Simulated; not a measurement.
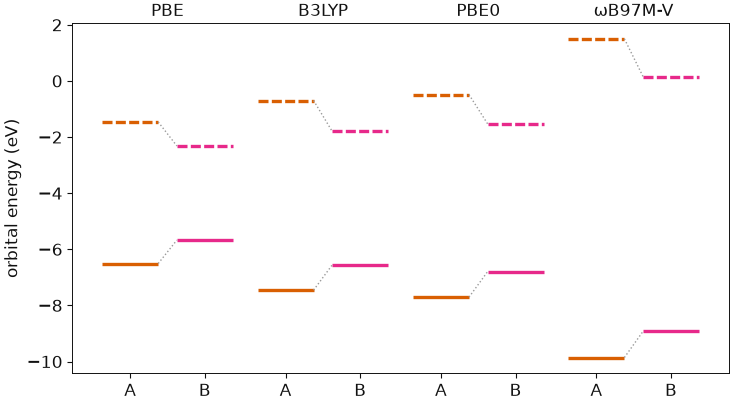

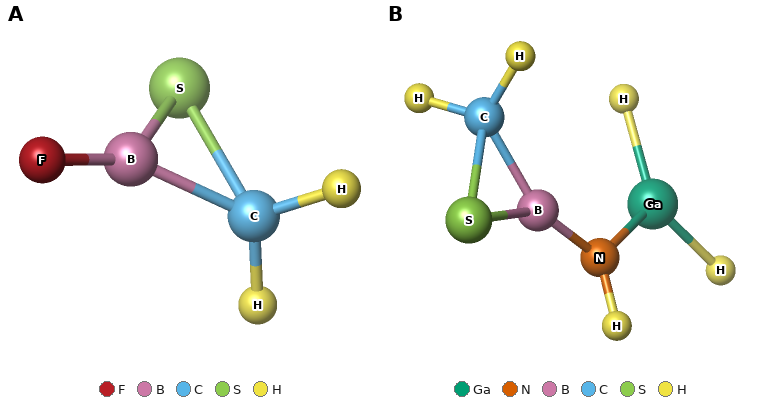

One change: A, CH₂BFS (SMILES FB1CS1), becomes B, CH₅BGaNS (SMILES [GaH2][NH]B1CS1). F on B is replaced by GaNH₃ (bound through N). HOMO (solid) and LUMO (dashed) computed in def2-TZVPP at PBE0-D4/def2-TZVP geometries, both minima by their frequencies, gas phase. Empty levels above zero depend strongly on the basis.

> What does the change do to HOMO and LUMO?

PBE: the HOMO rises by 0.83 eV, the LUMO falls by 0.86 eV, and the separation goes from 5.04 to 3.35 eV. B3LYP: the HOMO rises by 0.90 eV, the LUMO falls by 1.10 eV, and the separation goes from 6.76 to 4.75 eV. PBE0: the HOMO rises by 0.91 eV, the LUMO falls by 1.05 eV, and the separation goes from 7.22 to 5.26 eV. ωB97M-V: the HOMO rises by 0.93 eV, the LUMO falls by 1.35 eV, and the separation goes from 11.36 to 9.08 eV.

> Do the functionals agree on the effect?

They agree on the direction for both levels; the HOMO shift lies between 0.83 and 0.93 eV and the LUMO shift between −1.35 and −0.86 eV, while the separations themselves differ by up to 6.3 eV between functionals.

Known limits of this run: one conformer of each flexible molecule.
